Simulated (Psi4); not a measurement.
**BHF: single-point calculation**

System: BHF, multiplicity 2.
Method: BP86/def2-SVP, UKS (Psi4 1.11).

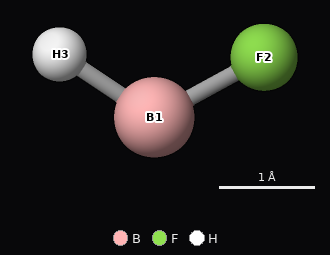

Figure 1. The structure (ball-and-stick view, seen on its broad side; atoms are numbered from 1 in the order of the input). Bond lengths as drawn: B–F 1.32 Å and B–H 1.20 Å.

## The input (input.inp)
```
memory 1.6 GB

molecule {
  0 2
  B     -0.027300    -0.004000    -0.030800
  F      1.061200    -0.296700     0.649900
  H      0.034200     0.889600    -0.825600
  symmetry c1
}

set {
  reference uks
}

e_tot, wfn = energy('bp86/def2-SVP', return_wfn=True)
print_variables()
```

Run as:
```bash
psi4 -n 1 input.inp input.out
```

## Output
```
Psi4 1.11 release

   => Loading Basis Set <=

    Name: DEF2-SVP
    Role: ORBITAL
    Keyword: BASIS

         ---------------------------------------------------------
                                   SCF
                              UKS Reference
                        1 Threads,   1525 MiB Core
         ---------------------------------------------------------

  ==> Geometry <==

    Molecular point group: c1
    Full point group: Cs

    Geometry (in Angstrom), charge = 0, multiplicity = 2:

       Center              X                  Y                   Z               Mass
    ------------   -----------------  -----------------  -----------------  -----------------
         B            0.374943839928     0.694413192763    -0.000000000000    11.009305360000
         F           -0.300599152463    -0.435852128050     0.000000000000    18.998403162730
         H            1.570741558922     0.630553461729    -0.000000000000     1.007825032230

  Running in c1 symmetry.

  Rotational constants: A =     18.02256  B =      1.19269  C =      1.11866 [cm^-1]
  Rotational constants: A = 540302.85570  B =  35755.85954  C =  33536.49985 [MHz]
  Nuclear repulsion =   22.505205490288684

  Charge       = 0
  Multiplicity = 2
  Electrons    = 15
  Nalpha       = 8
  Nbeta        = 7

  ==> Algorithm <==

  SCF Algorithm Type is DF.
  DIIS enabled.
  MOM disabled.
  Fractional occupation disabled.
  Guess Type is SAD.
  Energy threshold   = 1.00e-06
  Density threshold  = 1.00e-06
  Integral threshold = 1.00e-12

  ==> Primary Basis <==

  Basis Set: DEF2-SVP
    Blend: DEF2-SVP
    Number of shells: 15
    Number of basis functions: 33
    Number of Cartesian functions: 35
    Spherical Harmonics?: true
    Max angular momentum: 2

  ==> DFT Potential <==

   => LibXC <=

    Version 7.1.2

   => Composite Functional: BP86 <=

    BP86 GGA Exchange-Correlation Functional

    Deriv               =              1
    GGA                 =           TRUE
    Meta                =          FALSE

    Exchange Hybrid     =          FALSE
    MP2 Hybrid          =          FALSE

   => Exchange Functionals <=

    1.0000     XC_GGA_X_B88

   => Correlation Functionals <=

    1.0000     XC_GGA_C_P86

   => LibXC Density Thresholds  <==

    XC_GGA_C_P86:  1.00E-15
    XC_GGA_X_B88:  1.00E-15

   => Molecular Quadrature <=

    Radial Scheme          =       TREUTLER
    Pruning Scheme         =           NONE
    Nuclear Scheme         =       TREUTLER

    Blocking Scheme        =         OCTREE
    BS radius alpha        =              1
    Pruning alpha          =              1
    Radial Points          =             75
    Spherical Points       =            302
    Total Points           =          65817
    Total Blocks           =            564
    Max Points             =            255
    Max Functions          =             33
    Weights Tolerance      =       1.00E-15

   => Loading Basis Set <=

    Name: (DEF2-SVP AUX)
    Role: JKFIT
    Keyword: DF_BASIS_SCF

  ==> Integral Setup <==

  DFHelper Memory: AOs need 0.002 GiB; user supplied 1.058 GiB.
  SCF_SUBTYPE=INCORE selected. In-core MEM_DF algorithm will be used.
  Using in-core AOs.

  ==> MemDFJK: Density-Fitted J/K Matrices <==

    J tasked:                   Yes
    K tasked:                    No
    wK tasked:                   No
    Memory [MiB]:              1083
    Algorithm:                 Core
    Schwarz Cutoff:           1E-12
    Mask sparsity (%):       0.0000
    Fitting Condition:        1E-10

   => Auxiliary Basis Set <=

  Basis Set: (DEF2-SVP AUX)
    Blend: DEF2-UNIVERSAL-JKFIT
    Number of shells: 56
    Number of basis functions: 170
    Number of Cartesian functions: 202
    Spherical Harmonics?: true
    Max angular momentum: 4

  Cached 100.0% of DFT collocation blocks in 0.059 [GiB].

  Minimum eigenvalue in the overlap matrix is 2.5872226391E-02.
  Reciprocal condition number of the overlap matrix is 7.3757574528E-03.
    Using symmetric orthogonalization.

  ==> Pre-Iterations <==

  SCF Guess: Superposition of Atomic Densities via on-the-fly atomic UHF (no occupation information).

   -------------------------
    Irrep   Nso     Nmo
   -------------------------
     A         33      33
   -------------------------
    Total      33      33
   -------------------------

  ==> Iterations <==

                           Total Energy        Delta E     RMS |[F,P]|

   @DF-UKS iter SAD:  -124.78008802390926   -1.24780e+02   0.00000e+00
   @DF-UKS iter   1:  -125.10792653907345   -3.27839e-01   8.61749e-03 DIIS/ADIIS
   @DF-UKS iter   2:  -125.09786297386290    1.00636e-02   1.16265e-02 DIIS/ADIIS
   @DF-UKS iter   3:  -125.13964991906425   -4.17869e-02   3.59634e-03 DIIS/ADIIS
   @DF-UKS iter   4:  -125.14568578867460   -6.03587e-03   2.98320e-04 DIIS/ADIIS
   @DF-UKS iter   5:  -125.14573628109201   -5.04924e-05   5.68014e-05 DIIS
   @DF-UKS iter   6:  -125.14573904567175   -2.76458e-06   7.08092e-06 DIIS
   @DF-UKS iter   7:  -125.14573908249261   -3.68209e-08   2.11179e-06 DIIS
   @DF-UKS iter   8:  -125.14573908516869   -2.67607e-09   2.52257e-07 DIIS
  Energy and wave function converged.

  ==> Post-Iterations <==

   Electrons on quadrature grid:
      Nalpha   =    7.9999992646 ; deviation = -7.354e-07
      Nbeta    =    6.9999991758 ; deviation = -8.242e-07
      Ntotal   =   14.9999984404 ; deviation = -1.560e-06

   @Spin Contamination Metric:   1.423803572E-03
   @S^2 Expected:                7.500000000E-01
   @S^2 Observed:                7.514238036E-01
   @S   Expected:                5.000000000E-01
   @S   Observed:                5.000000000E-01

    Orbital Energies [Eh]
    ---------------------

    Alpha Occupied:

       1A    -24.329826     2A     -6.616145     3A     -1.124107
       4A     -0.515791     5A     -0.439118     6A     -0.426562
       7A     -0.379097     8A     -0.181739

    Alpha Virtual:

       9A     -0.091412    10A      0.078017    11A      0.141575
      12A      0.183989    13A      0.229974    14A      0.261648
      15A      0.408666    16A      0.589508    17A      0.865622
      18A      0.913254    19A      0.974287    20A      1.016905
      21A      1.194340    22A      1.203674    23A      1.256282
      24A      1.439703    25A      1.473802    26A      1.679036
      27A      1.802604    28A      2.386744    29A      2.944021
      30A      2.964614    31A      3.189260    32A      3.272298
      33A      3.648675

    Beta Occupied:

       1A    -24.327568     2A     -6.605970     3A     -1.120053
       4A     -0.509170     5A     -0.427089     6A     -0.424139
       7A     -0.360376

    Beta Virtual:

       8A     -0.095076     9A     -0.064118    10A      0.090241
      11A      0.159965    12A      0.203535    13A      0.280021
      14A      0.285052    15A      0.428094    16A      0.614432
      17A      0.902777    18A      0.970404    19A      1.011442
      20A      1.028108    21A      1.204489    22A      1.215093
      23A      1.285637    24A      1.452667    25A      1.491556
      26A      1.702225    27A      1.838277    28A      2.410606
      29A      2.949225    30A      2.970786    31A      3.192443
      32A      3.286080    33A      3.654559

    Final Occupation by Irrep:
              A
    DOCC [     7 ]
    SOCC [     1 ]
    NA   [     8 ]
    NB   [     7 ]

  @DF-UKS Final Energy:  -125.14573908516869

   => Energetics <=

    Nuclear Repulsion Energy =             22.5052054902886844
    One-Electron Energy =                -216.8895634225314666
    Two-Electron Energy =                  84.0648957545856490
    DFT Exchange-Correlation Energy =     -14.8262769075115521
    Empirical Dispersion Energy =           0.0000000000000000
    VV10 Nonlocal Energy =                  0.0000000000000000
    Total Energy =                       -125.1457390851686853

  UHF NO Occupations:
  HONO-2 :    6  A 1.9997665
  HONO-1 :    7  A 1.9996059
  HONO-0 :    8  A 1.0000000
  LUNO+0 :    9  A 0.0003941
  LUNO+1 :   10  A 0.0002335
  LUNO+2 :   11  A 0.0000669
  LUNO+3 :   12  A 0.0000156

Computation Completed

Properties will be evaluated at   0.000000,   0.000000,   0.000000 [a0]

Properties computed using the SCF density matrix

 Multipole Moments:

 ------------------------------------------------------------------------------------
     Multipole            Electronic (a.u.)      Nuclear  (a.u.)        Total (a.u.)
 ------------------------------------------------------------------------------------

 L = 1.  Multiply by 2.5417464519 to convert [e a0] to [Debye]
 Dipole X            :         -1.2332560            1.3985266            0.1652706
 Dipole Y            :         -0.3930145            0.3400567           -0.0529578
 Dipole Z            :          0.0000000           -0.0000000            0.0000000
 Magnitude           :                                                    0.1735479

 ------------------------------------------------------------------------------------

	total time  =          1 seconds =       0.02 minutes

  Variable Map:
  ----------------------------------------------------------------------------
  "CURRENT ENERGY"              =>    -125.145739085169
  "CURRENT REFERENCE ENERGY"    =>    -125.145739085169
  "DD SOLVATION ENERGY"         =>       0.000000000000
  "DFT FUNCTIONAL TOTAL ENERGY" =>    -125.145739085169
  "DFT TOTAL ENERGY"            =>    -125.145739085169
  "DFT VV10 ENERGY"             =>       0.000000000000
  "DFT XC ENERGY"               =>     -14.826276907512
  "GRID ELECTRONS ALPHA"        =>       7.999999264632
  "GRID ELECTRONS BETA"         =>       6.999999175790
  "GRID ELECTRONS TOTAL"        =>      14.999998440422
  "NUCLEAR REPULSION ENERGY"    =>      22.505205490289
  "ONE-ELECTRON ENERGY"         =>    -216.889563422531
  "PCM POLARIZATION ENERGY"     =>       0.000000000000
  "PE ENERGY"                   =>       0.000000000000
  "SCF ITERATION ENERGY"        =>    -125.145739085169
  "SCF ITERATIONS"              =>       8.000000000000
  "SCF TOTAL ENERGY"            =>    -125.145739085169
  "TWO-ELECTRON ENERGY"         =>      84.064895754586
  "XC GRID RADIAL POINTS"       =>      75.000000000000
  "XC GRID SPHERICAL POINTS"    =>     302.000000000000
  "XC GRID TOTAL POINTS"        =>   65817.000000000000

  Array Variable Map:
  ----------------------------------------------------------------------------
  "CURRENT DIPOLE"              =>       0.165270561280 ... 0.000000000000 1 by 3
  "SCF DIPOLE"                  =>       0.165270561280 ... 0.000000000000 1 by 3
  "SCF TOTAL ENERGIES"          =>    -124.780088023909 ... -125.145739085169 1 by 9

    Psi4 run time: 0:00:00.89
```

## Key numbers

```tsv
quantity	value
outcome	converged
total energy	−125.145739 hartree
basis functions	33
⟨S²⟩	0.751
dipole moment	0.44 D
hardware	1 thread of AMD EPYC (Zen 5), 32 GiB of memory available, shared host
wall time	1.4 s
peak memory	0.25 GiB
```
